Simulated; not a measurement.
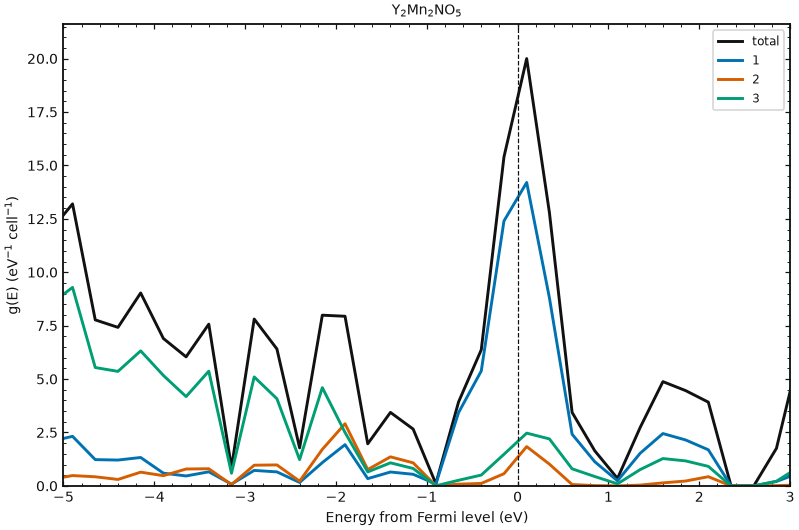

Density of states. Energies are counted from the Fermi level. The partial curves are projected on Löwdin-orthogonalised atomic shells.

Calculation on Y$_{2}$Mn$_{2}$NO$_{5}$ (defect cell), 10 atoms in the cell; a = 3.70 Å, b = 3.75 Å, c = 11.67 Å, α = 90.43°, β = 88.66°, γ = 121.89°.

DFT with PBE, PAW plane waves, no spin polarisation, 6×6×2 k mesh, 420 eV cutoff.

Q: The numbered curves are projections. Which is which? The candidates: Mn 3d, N 2p, O 2p.

A: 1 is Mn 3d; 2 is N 2p; 3 is O 2p.

Q: Metal or insulator, and how many states lie at the Fermi level?

A: It is a metal. The density of states at the Fermi level is about 18 per eV and cell (mean within 0.25 eV), or 1.8 per atom.

The run has no spin polarisation, so a magnetic state may lie lower. The atoms aren't at rest in this cell (largest force 6.8 eV/Å), so the relaxed material can differ.

Run time: the run behind this (10 atoms in its input) took 40 s (wall time) on 2 threads (processor not recorded). The program was a development build.
